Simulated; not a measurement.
## Electronic structure of C$_{2}$H$_{4}$ClSi (SMILES C=C[SiH-]Cl) (charge −1) in real space

Input file:

```
crystal:
  periodic: [false, false, false]
  atoms:
    - {symbol: C, position_ang: [-0.052606, -0.177970, 0.236129]}
    - {symbol: C, position_ang: [-0.122654, -0.374016, 1.563992]}
    - {symbol: Cl, position_ang: [-0.559316, 2.914542, 0.745082]}
    - {symbol: Si, position_ang: [-0.572597, 1.311081, -0.843082]}
    - {symbol: H, position_ang: [0.252994, -1.050854, -0.368504]}
    - {symbol: H, position_ang: [0.855983, 1.588932, -1.353532]}
    - {symbol: H, position_ang: [0.117043, -1.337393, 2.031309]}
    - {symbol: H, position_ang: [-0.417046, 0.440516, 2.234065]}
basis:
  gaussian:
    orbitals: def2-TZVPD
hamiltonian:
  xc: {name: PBE0}
total_charge: -1
output:
  forces: true
  orbitals: {seedname: orbitals}
```

Launched as:

```sh
dft run input.yaml --threads 2 --pin off --max-ram 4350MiB --events-out events.jsonl --progress --plain --runs-dir runs
```

Geometry: PBE0-D3(BJ)/def2-SVPD.

Theory: isolated molecule in a Gaussian basis; Kohn-Sham density functional theory, functional PBE0.

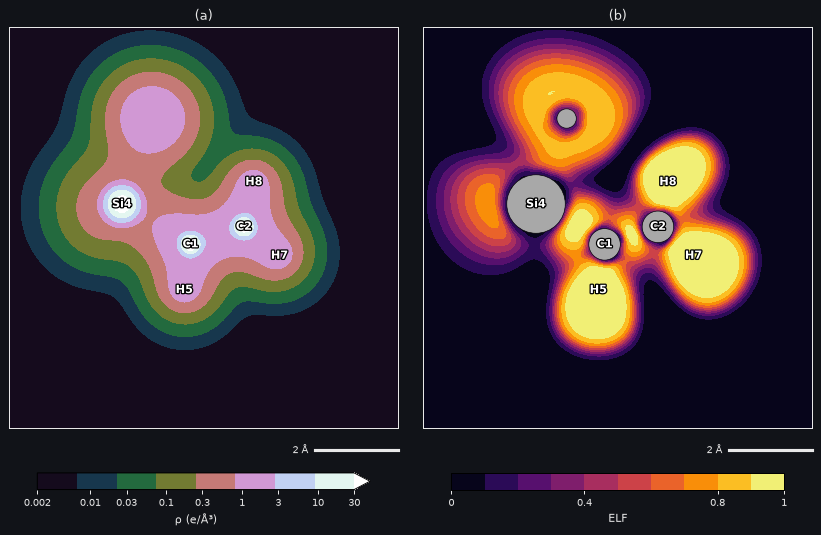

Figure 1. (a) total electron density; (b) ELF on the plane of atoms C1, C2 and H7. Grey discs cover the atomic cores in the ELF map.

Q: What does the map show?

A: The section cuts through C, Si and H sites. C–C (1.34 Å): the density is about 2.3 e/Å³ at the midpoint; the ELF peaks at about 0.90 between the atoms (a short, multiple covalent bond). C–Si (1.91 Å): ρ at the midpoint is about 0.88 e/Å³; the ELF peaks at about 0.95 between the atoms; a covalent bond. C–H (1.10 Å): the density is about 2 e/Å³ at the midpoint; the ELF climbs to about 1 towards the hydrogen, as it does in any bond to H (an ordinary covalent bond to hydrogen). The ELF also peaks beside Cl3, away from the bonds: lone-pair regions.

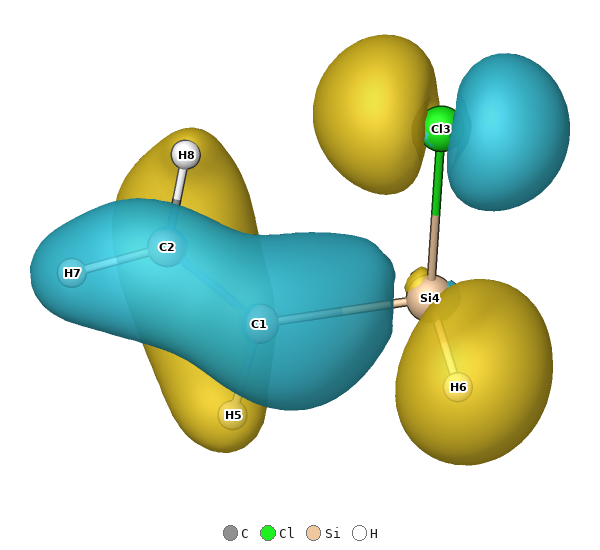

Figure 2. The HOMO−1 at ±0.1 Å⁻³ᐟ² (yellow and cyan are the two phases), seen at a tilt.

Q: Where does this orbital lie, and at what energy?

A: Its weight (Hirshfeld) is mainly on C1 (about 30 %), C2 (about 20 %), Cl3 (about 20 %), Si4 (about 15 %) and H6 (about 10 %). Its energy is −2.98 eV.

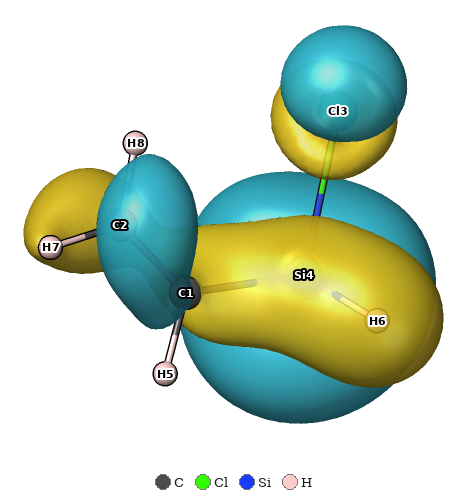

Figure 3. The HOMO at ±0.08 Å⁻³ᐟ² (yellow and cyan are the two phases), seen at a tilt.

Q: What is the character of this orbital?

A: Its weight (Hirshfeld) is mainly on Si4 (about 65 %), Cl3 (about 10 %), C2 (about 10 %), H6 (about 10 %) and C1 (about 5 %). Its energy is −0.61 eV.

Timing: the run behind this (8 atoms in its input) took 5.4 s of wall time on 2 threads of Arm Neoverse V2. The host was shared, so the time is rough. The program was a development build.
